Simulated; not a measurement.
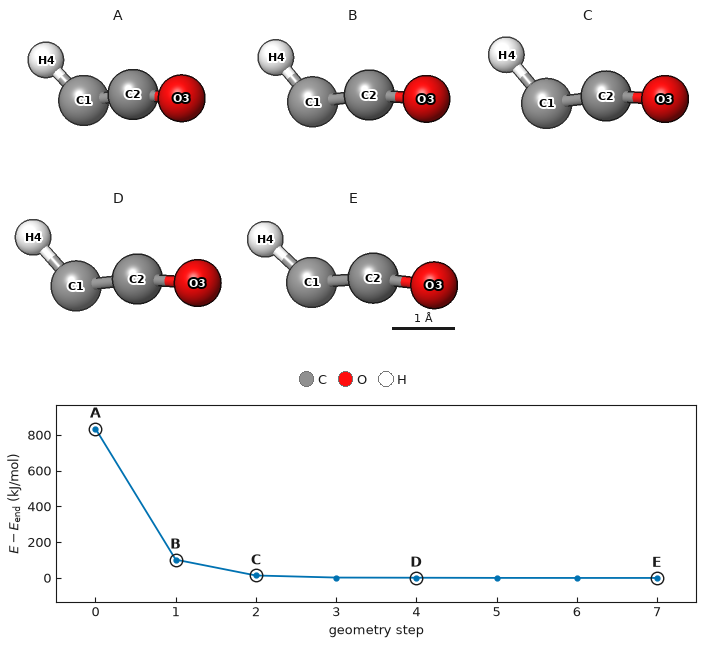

Frames of a relaxation of C$_{2}$HO (charge −1), marked on the history of the run. The picture is a ball-and-stick view, seen from a free direction.

Computed with RKS PBE-D4/def2-SVPD. Set-up: force threshold 0.03 eV/Å; at most 250 steps.

What happens along the run?

Answer. The largest move after the best rigid fit is that of O3, 0.35 Å. Largest moves by element: O 0.35 Å, H 0.31 Å, C 0.14 Å. Some distances before and after: C2–O3 0.988 → 1.234 Å, C1–C2 1.036 → 1.281 Å, C1–H4 0.940 → 1.089 Å. Bond angles that change, for instance: C2–C1–H4 128.0° → 135.0°. The energy falls by 835.3 kJ/mol in 7 geometry steps. Largest force component: 31 eV/Å at the start, 0.0064 eV/Å at the end. Cost: 4.8 s on 2 threads of Arm Neoverse V2 (shared host). From step 0 to 1: O3 moves most (0.20 Å), energy −732.9 kJ/mol. From step 1 to 2: H4 moves most (0.10 Å), energy −88.7 kJ/mol. From step 2 to 4: H4 moves most (0.07 Å), energy −12.6 kJ/mol. From step 4 to 7: H4 moves most (0.07 Å), energy −1.24 kJ/mol.

```json
{"step": "0", "E − E(0), kJ/mol": "0.00", "largest force component, eV/Å": "31.3555"}
{"step": "1", "E − E(0), kJ/mol": "-732.87", "largest force component, eV/Å": "6.6748"}
{"step": "2", "E − E(0), kJ/mol": "-821.53", "largest force component, eV/Å": "2.0325"}
{"step": "3", "E − E(0), kJ/mol": "-833.20", "largest force component, eV/Å": "0.3434"}
{"step": "4", "E − E(0), kJ/mol": "-834.09", "largest force component, eV/Å": "0.2388"}
{"step": "5", "E − E(0), kJ/mol": "-835.04", "largest force component, eV/Å": "0.2266"}
{"step": "6", "E − E(0), kJ/mol": "-835.30", "largest force component, eV/Å": "0.1178"}
{"step": "7", "E − E(0), kJ/mol": "-835.32", "largest force component, eV/Å": "0.0064"}
```
